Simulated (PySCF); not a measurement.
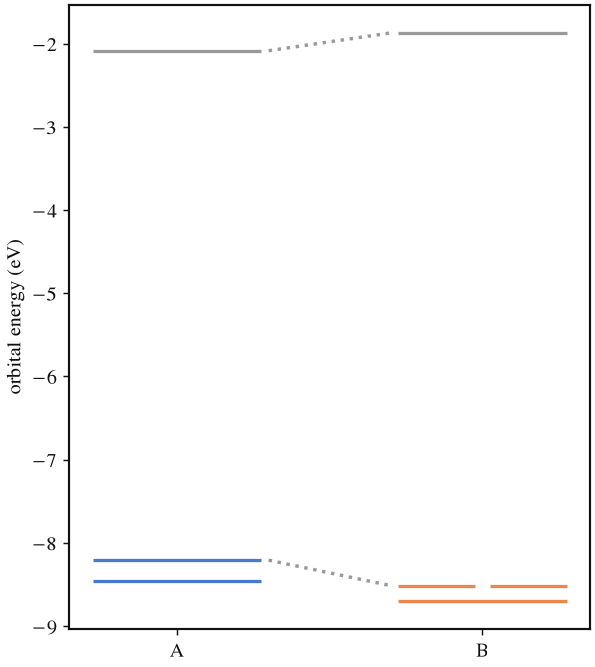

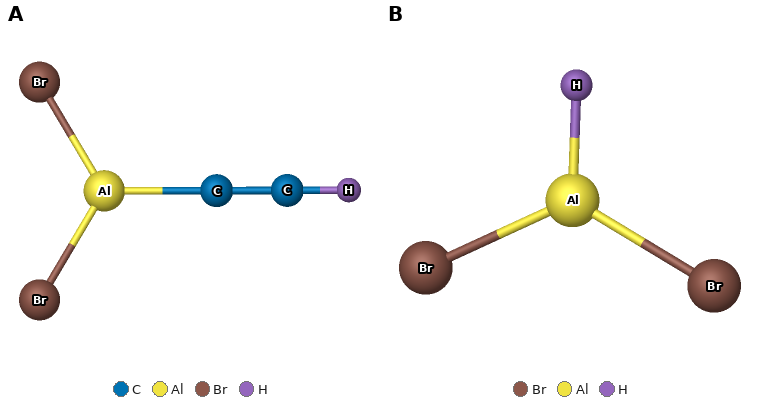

Related molecules: A is C₂HAlBr₂, SMILES C#[C][Al]([Br])[Br], singlet; B is AlHBr₂, SMILES [Br][AlH][Br], singlet. Frontier orbital energies, B3LYP/def2-SVPD in PySCF 2.14.0, at a GFN2-xTB geometry (no frequency check); drawn are at most three filled levels and, in grey, the LUMO with any level within 0.03 eV of it; dotted lines join the HOMOs and the LUMOs.

### What does the change do to the frontier levels?

From A to B the HOMO falls by 0.31 eV and the LUMO rises by 0.21 eV, so the separation goes from 6.12 to 6.64 eV.

Limits of at least one run: spin-orbit coupling is left out, and with Br it can shift these levels and split any degenerate set; the tight-binding geometry is rougher than a DFT one and adds to the error.

Of two timed runs behind this (TDDFT B3LYP/def2-SVPD; inputs of 4 to 6 atoms), the shorter took 14 s of wall time and the longer 31 s, on one thread of Arm Neoverse N1. The hosts were shared with other jobs.
